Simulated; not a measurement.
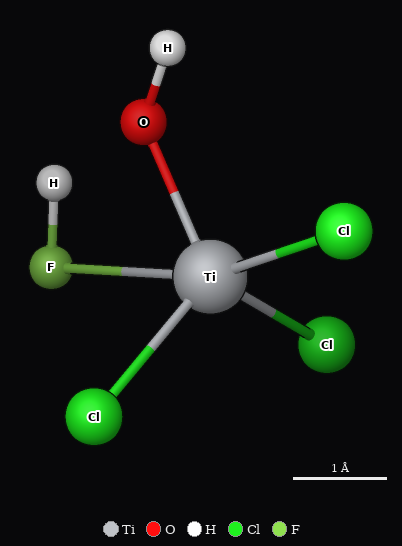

Figure 1. The structure as given in the input (ball-and-stick view, seen at a tilt). Sticks mark near contacts.

## TiH2Cl3OF: nudged elastic band

The run: nudged elastic band of TiH2Cl3OF. Method and program: RKS PBE-D4/def2-SVP.

It belongs to a series of runs on one base structure; here: band between the two ends.

**Log**
```
Engine: dft, aarch64-unknown-linux-gnu
Functional definition: PBE
  parameter kappa = 0.804
  parameter beta = 0.06672455060314922
  exchange = pbe_x(kappa = kappa, mu = beta*pi^2/3)
  correlation = pbe_c(beta = beta)
1372 factors; their error is unknown
mean field evaluation 1: about -65436.2359 eV, gradient 6.2e1 eV
mean field evaluation 2: about -65254.8486 eV, gradient 2.7e2 eV
mean field evaluation 4: about -65394.1556 eV, gradient 1.7e2 eV
mean field evaluation 8: about -65442.8922 eV, gradient 5.5e-2 eV
mean field -65442.83260309 eV, -2404.9797394185 hartree, gradient 2.6e-5 eV, S^2 0.000000; 0 other end points of the search recorded, 0 dependent functions left out
the calculation of the forces begins
reference -65442.83271033 eV, -2404.9797433593 hartree; 46, 46 occupied and 77, 77 virtual orbitals, 1372 factors
1372 factors; their error is unknown
mean field evaluation 16: about -65435.9942 eV, gradient 5.8e1 eV
mean field -65443.50196519 eV, -2405.0043380219 hartree, gradient 1.2e-5 eV, S^2 0.000000; 0 other end points of the search recorded, 0 dependent functions left out
[... from here on the field's lines of each further geometry are left out, up to the last ...]
NEB iter   1: max|band force component| = 8.994e0 eV/Å  barrier→ = 2.5971 eV  barrier← = 3.2654 eV  Δτ_max = 0.1942 Å  (470 SCF iters)
NEB iter   2: max|band force component| = 2.588e0 eV/Å  barrier→ = 1.5381 eV  barrier← = 2.2064 eV  Δτ_max = 0.2000 Å  (266 SCF iters)
NEB iter   3: max|band force component| = 2.053e0 eV/Å  barrier→ = 0.6505 eV  barrier← = 1.3188 eV  Δτ_max = 0.1857 Å  (253 SCF iters)
NEB iter   4: max|band force component| = 3.363e0 eV/Å  barrier→ = 0.3041 eV  barrier← = 0.9723 eV  Δτ_max = 0.0951 Å  (246 SCF iters)
NEB iter   5: max|band force component| = 1.388e0 eV/Å  barrier→ = 0.1875 eV  barrier← = 0.8557 eV  Δτ_max = 0.1914 Å  (235 SCF iters)
NEB iter   6: max|band force component| = 1.921e0 eV/Å  barrier→ = 0.1854 eV  barrier← = 0.8537 eV  Δτ_max = 0.0956 Å  (251 SCF iters)
NEB iter   7: max|band force component| = 6.451e-1 eV/Å  barrier→ = 0.0980 eV  barrier← = 0.7662 eV  Δτ_max = 0.1900 Å  (231 SCF iters)
NEB iter   8: max|band force component| = 6.117e-1 eV/Å  barrier→ = 0.0785 eV  barrier← = 0.7467 eV  Δτ_max = 0.1930 Å  (245 SCF iters)
NEB iter   9: max|band force component| = 1.185e0 eV/Å  barrier→ = 0.0661 eV  barrier← = 0.7344 eV  Δτ_max = 0.0812 Å  (234 SCF iters)
NEB iter  10: max|band force component| = 5.082e-1 eV/Å  barrier→ = 0.0673 eV  barrier← = 0.7355 eV  Δτ_max = 0.0932 Å  (227 SCF iters)
NEB iter  11: max|band force component| = 2.487e-1 eV/Å  barrier→ = 0.0687 eV  barrier← = 0.7369 eV  CI = image 1  Δτ_max = 0.1597 Å  (227 SCF iters)
NEB iter  12: max|band force component| = 1.243e0 eV/Å  barrier→ = 0.1325 eV  barrier← = 0.8007 eV  CI = image 1  Δτ_max = 0.0731 Å  (245 SCF iters)
NEB iter  13: max|band force component| = 4.195e-1 eV/Å  barrier→ = 0.1219 eV  barrier← = 0.7901 eV  CI = image 1  Δτ_max = 0.0356 Å  (225 SCF iters)
NEB iter  14: max|band force component| = 2.343e-1 eV/Å  barrier→ = 0.1209 eV  barrier← = 0.7892 eV  CI = image 1  Δτ_max = 0.0334 Å  (218 SCF iters)
NEB iter  15: max|band force component| = 3.651e-2 eV/Å  barrier→ = 0.1205 eV  barrier← = 0.7888 eV  CI = image 1  Δτ_max = 0.0083 Å  (217 SCF iters)
the calculation of the forces begins
reference -65443.47660565 eV, -2405.0034060758 hartree; 46, 46 occupied and 77, 77 virtual orbitals, 1372 factors
1372 factors; their error is unknown
mean field -65442.72345387 eV, -2404.9757282586 hartree, gradient 1.4e-5 eV, S^2 0.000000; 1 other end points of the search recorded, 0 dependent functions left out
the calculation of the forces begins
reference -65442.72356072 eV, -2404.9757321853 hartree; 46, 46 occupied and 77, 77 virtual orbitals, 1372 factors
NEB iter  16: max|band force component| = 2.423e-2 eV/Å  barrier→ = 0.1205 eV  barrier← = 0.7887 eV  CI = image 1  Δτ_max = 0.0000 Å  (417 SCF iters)
```

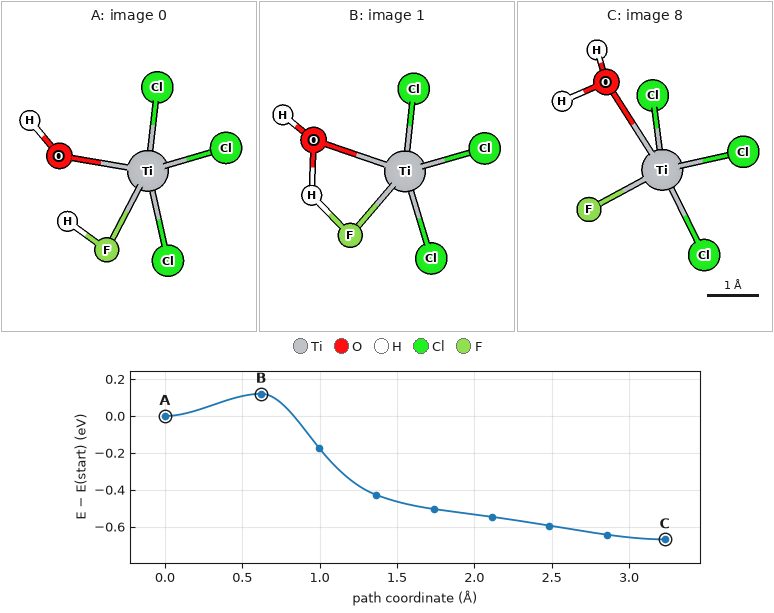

Figure 2. Images of the last band (counted from 0; ball-and-stick, seen at a tilt) above the energy along the path; the line is a cubic interpolation that uses the forces. The highest image is number 1, 0.120 eV above the start and 0.789 eV above the end (the climbing image); the end lies 0.668 eV below the start. The path is 3.23 Å long. The band converged in 16 iterations.

```
Total energy: -65442.99291519 eV, -2404.9856307796 hartree
Atom 0 at     0.127858    -0.282260    -0.003033 Å, force    -0.003332     0.001127     0.004865 eV/Å
Atom 1 at     0.052388    -0.106714     1.943280 Å, force    -0.003923    -0.010620    -0.002312 eV/Å
Atom 2 at    -0.656020     0.301463     2.471282 Å, force     0.001904     0.003227    -0.000825 eV/Å
Atom 3 at     1.966273     0.355459    -0.981434 Å, force     0.001086    -0.000557    -0.001233 eV/Å
Atom 4 at    -1.188738     1.478218    -0.183952 Å, force     0.001342    -0.000019    -0.000789 eV/Å
Atom 5 at    -0.974482    -1.725278    -1.221334 Å, force    -0.000911     0.001814     0.000652 eV/Å
Atom 6 at     1.013177    -1.863459     1.061133 Å, force     0.006859    -0.001866    -0.000615 eV/Å
Atom 7 at     0.592743    -1.233626     1.890759 Å, force    -0.003026     0.006895     0.000256 eV/Å
Dipole moment:    -0.206536     0.086561     0.536689 e Å
this run last wrote the band of iteration 16 to [file]
```

**The last band as extended XYZ (Å, eV, eV/Å)**
```
8
Properties=species:S:1:pos:R:3:forces:R:3 image=0 energy=-65443.11330
Ti    0.0094   -0.1589    0.0296   -0.0026   0.0057   0.0080
O    -0.1348   -0.1741    1.8614   -0.0012  -0.0003  -0.0011
H    -0.6371    0.4586    2.4056    0.0039  -0.0024  -0.0077
Cl    1.9591    0.3840   -0.8094    0.0012   0.0012   0.0004
Cl   -1.2115    1.6221   -0.3498    0.0018  -0.0015   0.0006
Cl   -1.0551   -1.7329   -1.0604   -0.0008  -0.0042  -0.0006
F     1.1937   -1.9622    1.0674   -0.0040   0.0030  -0.0022
H     0.8096   -1.5129    1.8323    0.0017  -0.0016   0.0025
8
Properties=species:S:1:pos:R:3:forces:R:3 image=1 energy=-65442.99281
Ti    0.1279   -0.2823   -0.0030   -0.0033   0.0011   0.0049
O     0.0524   -0.1067    1.9433   -0.0039  -0.0106  -0.0023
H    -0.6560    0.3015    2.4713    0.0019   0.0032  -0.0008
Cl    1.9663    0.3555   -0.9814    0.0011  -0.0006  -0.0012
Cl   -1.1887    1.4782   -0.1840    0.0013   0.0000  -0.0008
Cl   -0.9745   -1.7253   -1.2213   -0.0009   0.0018   0.0007
F     1.0132   -1.8635    1.0611    0.0069  -0.0019  -0.0006
H     0.5927   -1.2336    1.8908   -0.0030   0.0069   0.0003
8
Properties=species:S:1:pos:R:3:forces:R:3 image=2 energy=-65443.28503
Ti    0.1911   -0.3797   -0.0429    0.1987  -0.2935  -0.1209
O     0.1143   -0.0881    1.9888    0.1631   0.0422   0.1433
H    -0.6571    0.2323    2.4915    0.0030  -0.2178   0.0666
Cl    1.9820    0.3548   -1.0275    0.0445   0.0185  -0.1353
Cl   -1.1502    1.4236   -0.1355    0.1011  -0.1808   0.1495
Cl   -0.9974   -1.7294   -1.2763   -0.0560  -0.0142  -0.1753
F     0.9853   -1.8297    0.9150   -0.0750   0.1074  -0.4498
H     0.4652   -1.0600    2.0636   -0.3793   0.5382   0.5219
8
Properties=species:S:1:pos:R:3:forces:R:3 image=3 energy=-65443.54078
Ti    0.2340   -0.4483   -0.0788    0.0438  -0.0555  -0.0464
O     0.1477   -0.0605    2.0308    0.0322   0.0285   0.0420
H    -0.6717    0.2566    2.4566   -0.0141   0.0195  -0.0315
Cl    1.9843    0.3436   -1.1052   -0.0053  -0.0023  -0.0775
Cl   -1.1341    1.3539   -0.0541    0.0060  -0.0719   0.0845
Cl   -0.9893   -1.7012   -1.3945    0.0069   0.0257  -0.1094
F     0.9777   -1.8484    0.8022   -0.0021  -0.0210  -0.1060
H     0.3845   -0.9720    2.3195   -0.0673   0.0770   0.2444
8
Properties=species:S:1:pos:R:3:forces:R:3 image=4 energy=-65443.61709
Ti    0.2352   -0.5011   -0.0903    0.0131  -0.0364  -0.0054
O     0.2138   -0.0596    2.0483    0.0062  -0.0190   0.0304
H    -0.6013    0.3725    2.3750    0.0240   0.0525  -0.0390
Cl    1.9640    0.3504   -1.1055   -0.0087   0.0031  -0.0004
Cl   -1.2058    1.2544    0.0450   -0.0286  -0.0314   0.0353
Cl   -0.9368   -1.6495   -1.5464    0.0194   0.0187  -0.0483
F     0.9190   -1.9273    0.7447   -0.0220  -0.0171  -0.0315
H     0.3450   -0.9160    2.5058   -0.0034   0.0296   0.0590
8
Properties=species:S:1:pos:R:3:forces:R:3 image=5 energy=-65443.65897
Ti    0.2051   -0.5440   -0.0961   -0.0032  -0.0130  -0.0054
O     0.3102   -0.0212    2.0510    0.0326   0.0092   0.0046
H    -0.4966    0.4665    2.3199    0.0303   0.0297  -0.0184
Cl    1.9564    0.3604   -1.0203   -0.0028   0.0032   0.0289
Cl   -1.3286    1.1277    0.1090   -0.0397  -0.0395   0.0198
Cl   -0.8675   -1.6086   -1.6886    0.0212   0.0151  -0.0447
F     0.7837   -2.0058    0.7352   -0.0443  -0.0251  -0.0034
H     0.3705   -0.8511    2.5666    0.0059   0.0205   0.0187
8
Properties=species:S:1:pos:R:3:forces:R:3 image=6 energy=-65443.70667
Ti    0.1646   -0.5720   -0.1061   -0.0132  -0.0125  -0.0043
O     0.4154    0.0194    2.0487    0.0396   0.0174  -0.0017
H    -0.3875    0.5277    2.2927    0.0351   0.0221  -0.0117
Cl    1.9687    0.3444   -0.9123    0.0006   0.0011   0.0388
Cl   -1.4291    1.0206    0.1671   -0.0460  -0.0481   0.0174
Cl   -0.8022   -1.5384   -1.8252    0.0296   0.0178  -0.0483
F     0.5889   -2.0699    0.7402   -0.0629  -0.0186   0.0061
H     0.4145   -0.8079    2.5717    0.0172   0.0208   0.0037
8
Properties=species:S:1:pos:R:3:forces:R:3 image=7 energy=-65443.75584
Ti    0.1176   -0.5956   -0.1188   -0.0121  -0.0081  -0.0053
O     0.5165    0.0594    2.0348    0.0279   0.0145  -0.0043
H    -0.2801    0.5786    2.2762    0.0298   0.0167  -0.0063
Cl    1.9710    0.3268   -0.8103   -0.0003  -0.0015   0.0326
Cl   -1.5355    0.9011    0.2239   -0.0361  -0.0421   0.0158
Cl   -0.7247   -1.4760   -1.9458    0.0291   0.0143  -0.0371
F     0.3900   -2.1067    0.7536   -0.0575  -0.0102   0.0067
H     0.4784   -0.7638    2.5631    0.0192   0.0163  -0.0021
8
Properties=species:S:1:pos:R:3:forces:R:3 image=8 energy=-65443.78154
Ti    0.0675   -0.6163   -0.1308   -0.0117  -0.0196  -0.0026
O     0.6087    0.0979    2.0087   -0.0263  -0.0170   0.0088
H    -0.1708    0.6322    2.2703    0.0129   0.0078  -0.0095
Cl    1.9521    0.3261   -0.7292    0.0056   0.0031   0.0061
Cl   -1.6608    0.7486    0.2900    0.0032  -0.0032   0.0026
Cl   -0.6327   -1.4246   -2.0487    0.0002   0.0038  -0.0014
F     0.2135   -2.1256    0.7643    0.0012   0.0182  -0.0009
H     0.5556   -0.7144    2.5523    0.0149   0.0068  -0.0032
```

This output came from the following input.

**The input**
```yaml
crystal:
  periodic: [false, false, false]
  atoms:
    - { symbol: Ti, position_ang: [0.009409, -0.158868, 0.029566] }
    - { symbol: O, position_ang: [-0.134848, -0.174144, 1.861393] }
    - { symbol: H, position_ang: [-0.637106, 0.458647, 2.40557] }
    - { symbol: Cl, position_ang: [1.959103, 0.384041, -0.809402] }
    - { symbol: Cl, position_ang: [-1.211539, 1.622143, -0.34976] }
    - { symbol: Cl, position_ang: [-1.055104, -1.732915, -1.060409] }
    - { symbol: F, position_ang: [1.193665, -1.962159, 1.067396] }
    - { symbol: H, position_ang: [0.80962, -1.512943, 1.832347] }
basis:
  gaussian: { orbitals: def2-SVP }
hamiltonian:
  xc: pbe
  dispersion: d4
neb:
  order_check: false
  images: 7
  f_tol: 0.03
  max_iterations: 60
  final_atoms:
    - { symbol: Ti, position_ang: [0.06749237, -0.61632065, -0.13081865] }
    - { symbol: O, position_ang: [0.60874784, 0.09791484, 2.0086664] }
    - { symbol: H, position_ang: [-0.1707513, 0.63215351, 2.27026491] }
    - { symbol: Cl, position_ang: [1.95207641, 0.32605348, -0.72918235] }
    - { symbol: Cl, position_ang: [-1.6607692, 0.74856476, 0.28995474] }
    - { symbol: Cl, position_ang: [-0.63265679, -1.42456858, -2.04874593] }
    - { symbol: F, position_ang: [0.21347253, -2.12561243, 0.7642754] }
    - { symbol: H, position_ang: [0.55558814, -0.71438294, 2.55228649] }
  initial_path:
    images:
      - { positions_ang: [[0.009409, -0.158868, 0.029566], [-0.134848, -0.174144, 1.861393], [-0.637106, 0.458647, 2.40557], [1.959103, 0.384041, -0.809402], [-1.211539, 1.622143, -0.34976], [-1.055104, -1.732915, -1.060409], [1.193665, -1.962159, 1.067396], [0.80962, -1.512943, 1.832347]] }
      - { positions_ang: [[0.00298835, -0.11781915, 0.02382833], [-0.0955012, -0.13578731, 1.96507826], [-0.69703407, 0.26410577, 2.46049179], [2.02046802, 0.29997058, -0.81211284], [-1.20222504, 1.69942422, -0.44753156], [-1.07064873, -1.78364779, -0.99185661], [1.17812511, -1.89003826, 0.96041217], [0.79702756, -1.41240606, 1.81839145]] }
      - { positions_ang: [[-0.00343231, -0.07677029, 0.01809066], [-0.05615441, -0.09743062, 2.06876352], [-0.75696214, 0.06956454, 2.51541357], [2.08183304, 0.21590015, -0.81482367], [-1.19291107, 1.77670544, -0.54530311], [-1.08619347, -1.83438057, -0.92330422], [1.16258522, -1.81791753, 0.85342835], [0.78443512, -1.31186912, 1.8044359]] }
      - { positions_ang: [[-0.00985296, -0.03572144, 0.01235299], [-0.01680761, -0.05907393, 2.17244878], [-0.8168902, -0.12497669, 2.57033536], [2.14319806, 0.13182973, -0.81753451], [-1.18359711, 1.85398666, -0.64307467], [-1.1017382, -1.88511336, -0.85475183], [1.14704533, -1.74579679, 0.74644452], [0.77184268, -1.21133217, 1.79048036]] }
      - { positions_ang: [[-0.01627361, 0.00532741, 0.00661532], [0.02253918, -0.02071724, 2.27613404], [-0.87681827, -0.31951793, 2.62525714], [2.20456309, 0.0477593, -0.82024534], [-1.17428315, 1.93126788, -0.74084623], [-1.11728293, -1.93584615, -0.78619944], [1.13150545, -1.67367606, 0.6394607], [0.75925024, -1.11079523, 1.77652481]] }
      - { positions_ang: [[0.00466788, -0.1500846, -0.02774317], [0.16909135, 0.00894078, 2.20926713], [-0.70030153, -0.08160007, 2.53650908], [2.14144142, 0.11733285, -0.7974796], [-1.29590466, 1.6355921, -0.48314599], [-0.99612639, -1.80802675, -1.10183606], [0.90199722, -1.78666015, 0.67066437], [0.70833472, -1.01169216, 1.97046523]] }
      - { positions_ang: [[0.02560938, -0.30549662, -0.06210167], [0.31564351, 0.0385988, 2.14240022], [-0.52378478, 0.15631779, 2.44776103], [2.07831975, 0.18690639, -0.77471385], [-1.41752617, 1.33991632, -0.22544574], [-0.87496986, -1.68020736, -1.41747268], [0.67248899, -1.89964424, 0.70186805], [0.65741919, -0.91258908, 2.16440565]] }
      - { positions_ang: [[0.04655087, -0.46090863, -0.09646016], [0.46219567, 0.06825682, 2.07553331], [-0.34726804, 0.39423565, 2.35901297], [2.01519808, 0.25647994, -0.7519481], [-1.53914769, 1.04424054, 0.0322545], [-0.75381332, -1.55238797, -1.73310931], [0.44298076, -2.01262834, 0.73307172], [0.60650367, -0.81348601, 2.35834607]] }
      - { positions_ang: [[0.06749237, -0.61632065, -0.13081865], [0.60874784, 0.09791484, 2.0086664], [-0.1707513, 0.63215351, 2.27026491], [1.95207641, 0.32605348, -0.72918235], [-1.6607692, 0.74856476, 0.28995474], [-0.63265679, -1.42456858, -2.04874593], [0.21347253, -2.12561243, 0.7642754], [0.55558814, -0.71438294, 2.55228649]] }
```

Run as:
```bash
dft run input.yaml --threads 4 --pin off --max-ram 5120MiB --backend cpu --events-out ev --progress --plain --runs-dir out
```

**Key numbers**

```tsv
quantity	value
outcome	converged
highest image above the start	0.120 eV
highest image above the end	0.789 eV
hardware	4 threads of Arm Neoverse V1, 24 GiB of memory available, shared host
wall time	3.7 min (CPU time 14 min)
peak memory	0.22 GiB
```

Whether the highest image is a saddle point, and of what order, was not checked.
